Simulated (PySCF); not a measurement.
# Run report: C$_{3}$H$_{9}$GaO, NMR shielding calculation

C$_{3}$H$_{9}$GaO, SMILES CC(C)[O][GaH2], computed with GIAO PBE0/pcSseg-1 NMR shielding, non-relativistic, gas phase (PySCF 2.14.0).

The geometry comes from this level: GFN2-xTB. Figures and captions count atoms from 1; the log counts them from 0 in places.

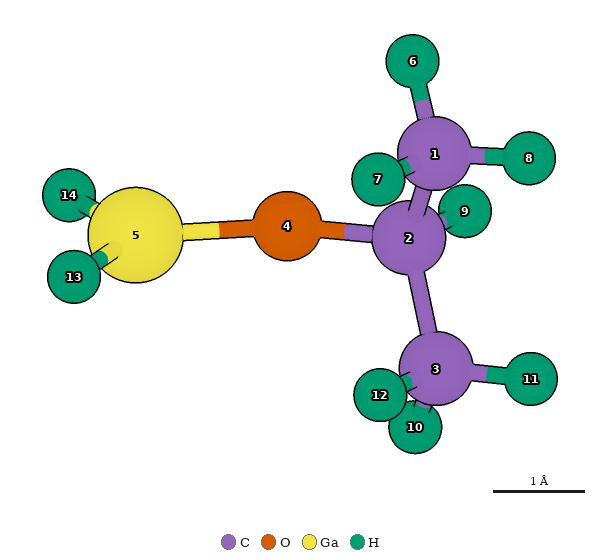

**Figure 1.** The input geometry (ball-and-stick view, seen at a tilt; atoms are numbered from 1 in the order of the input). Sticks mark near contacts.

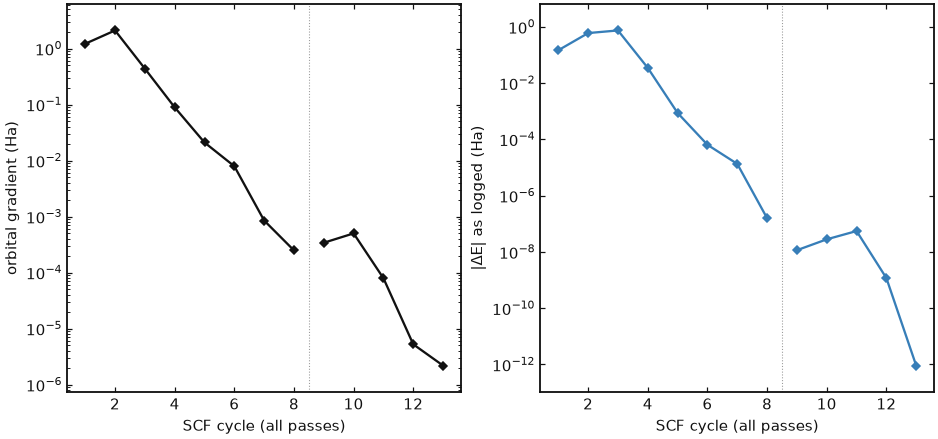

**Figure 2.** Convergence of the self-consistent field: orbital gradient and size of the energy change against the SCF cycle. The dotted line marks the change from a coarse to the final integration grid. The first 8 cycles use a coarse grid, the final grid takes over at cycle 9, and the field converges after 13 cycles in all.

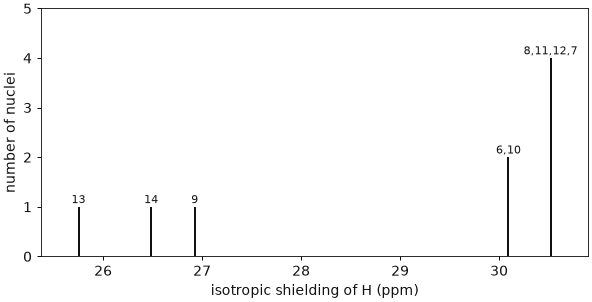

**Figure 3.** Isotropic shieldings of the hydrogen nuclei in this fixed geometry, labelled by atom number; shielding grows to the right, so chemical shift grows to the left. The least shielded is H13 (25.8 ppm), the most shielded H7 (30.5 ppm).

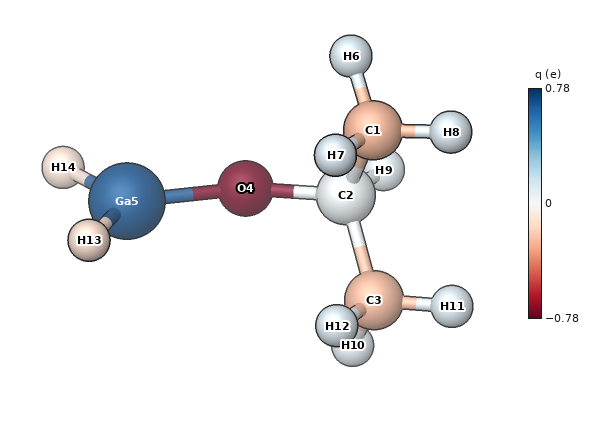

**Figure 4.** Mulliken charges, as the colour of each atom (ball-and-stick view, seen at a tilt; atoms are numbered from 1 in the order of the input; Mulliken charges depend strongly on the basis). By element: C −0.26 to +0.06, O −0.75, Ga +0.67 and H −0.12 to +0.12 e.

These pictures come from the run below.

The input:
```
{"job": {"kind": "nmr", "xc": "PBE0", "basis": "pcSseg-1"}, "charge": 0, "multiplicity": 1}
C     -0.926714     0.085489     1.289969
C     -0.445840    -0.593629     0.010549
C     -1.021953     0.094947    -1.223736
O      0.964789    -0.587532    -0.041180
Ga     2.473803     0.204287    -0.088221
H     -0.488221    -0.408330     2.155276
H     -0.606991     1.127710     1.285712
H     -2.010201     0.039237     1.363703
H     -0.762634    -1.646626     0.018587
H     -0.648779    -0.390549    -2.123428
H     -2.107788     0.044981    -1.216780
H     -0.705897     1.138124    -1.234692
H      2.698440     1.745424    -0.100605
H      3.587309    -0.854007    -0.117320
```

The first line tells a small driver script what to run in PySCF; the rest is the geometry in Å.

Launched with:
```bash
OMP_NUM_THREADS=1 python <driver script> task.json out
```

What the program printed:
```
coarse grid: 50384 points
cycle   1  E = -2118.9259939948  dE = -1.464e-01  |g| = 1.217e+00  |ddm| = 3.239e+00
cycle   2  E = -2118.3292951506  dE =  5.967e-01  |g| = 2.104e+00  |ddm| = 2.052e+00
cycle   3  E = -2119.0688375164  dE = -7.395e-01  |g| = 4.379e-01  |ddm| = 1.740e+00
cycle   4  E = -2119.1033730131  dE = -3.454e-02  |g| = 8.915e-02  |ddm| = 3.313e-01
cycle   5  E = -2119.1042368036  dE = -8.638e-04  |g| = 2.103e-02  |ddm| = 7.484e-02
cycle   6  E = -2119.1043008248  dE = -6.402e-05  |g| = 7.922e-03  |ddm| = 1.884e-02
cycle   7  E = -2119.1043142245  dE = -1.340e-05  |g| = 8.502e-04  |ddm| = 5.400e-03
cycle   8  E = -2119.1043143824  dE = -1.579e-07  |g| = 2.488e-04  |ddm| = 1.085e-03
final grid: 106472 points
cycle   9  E = -2119.1043333269  dE = -1.146e-08  |g| = 3.409e-04  |ddm| = 8.604e-04
cycle  10  E = -2119.1043332990  dE =  2.792e-08  |g| = 5.006e-04  |ddm| = 6.766e-04
cycle  11  E = -2119.1043333541  dE = -5.503e-08  |g| = 7.930e-05  |ddm| = 4.071e-04
cycle  12  E = -2119.1043333552  dE = -1.175e-09  |g| = 5.238e-06  |ddm| = 5.301e-05
cycle  13  E = -2119.1043333552  dE =  9.095e-13  |g| = 2.184e-06  |ddm| = 5.683e-06
converged SCF energy = -2119.1043333552

GIAO shielding tensors (ppm)
atom      isotropic    diamagn.    paramagn.     s11        s22        s33       span
  0 C      155.555     249.530     -93.976    133.740    147.673    185.251     51.511
  1 C      112.301     240.347    -128.046     83.279     97.896    155.730     72.450
  2 C      155.747     249.492     -93.744    134.148    147.816    185.278     51.130
  3 O      160.530     402.411    -241.881     43.579    106.471    331.540    287.962
  4 Ga    1356.840    2640.586   -1283.746   1227.919   1281.705   1560.897    332.977
  5 H       30.091      30.265      -0.174     26.630     27.925     35.717      9.088
  6 H       30.536      31.443      -0.907     28.217     29.503     33.887      5.670
  7 H       30.508      30.059       0.449     26.344     28.181     36.999     10.655
  8 H       26.925      29.914      -2.989     23.552     26.001     31.223      7.671
  9 H       30.099      30.247      -0.148     26.629     27.927     35.741      9.113
 10 H       30.511      30.046       0.465     26.352     28.185     36.996     10.644
 11 H       30.528      31.422      -0.893     28.196     29.490     33.899      5.703
 12 H       25.752      28.228      -2.476     20.055     20.411     36.789     16.734
 13 H       26.486      28.471      -1.986     20.285     20.839     38.333     18.048
```

Summary:

| quantity | value |
| --- | --- |
| outcome | converged |
| total energy | −2119.104333 hartree |
| HOMO | −7.47 eV |
| LUMO | −0.94 eV |
| dipole moment | 1.17 D |
| isotropic shielding, C | 112.3 to 155.7 ppm |
| isotropic shielding, O | 160.5 ppm |
| isotropic shielding, Ga | 1356.8 ppm |
| isotropic shielding, H | 25.8 to 30.5 ppm |
| hardware | 1 CPU thread, shared host |
| wall time | 15 s |
| peak memory | 0.83 GiB |

Notes:

Spin–orbit coupling is left out, which matters for the heavy atoms.

Hardware: one thread of Arm Neoverse V2. The machine was shared with other jobs.
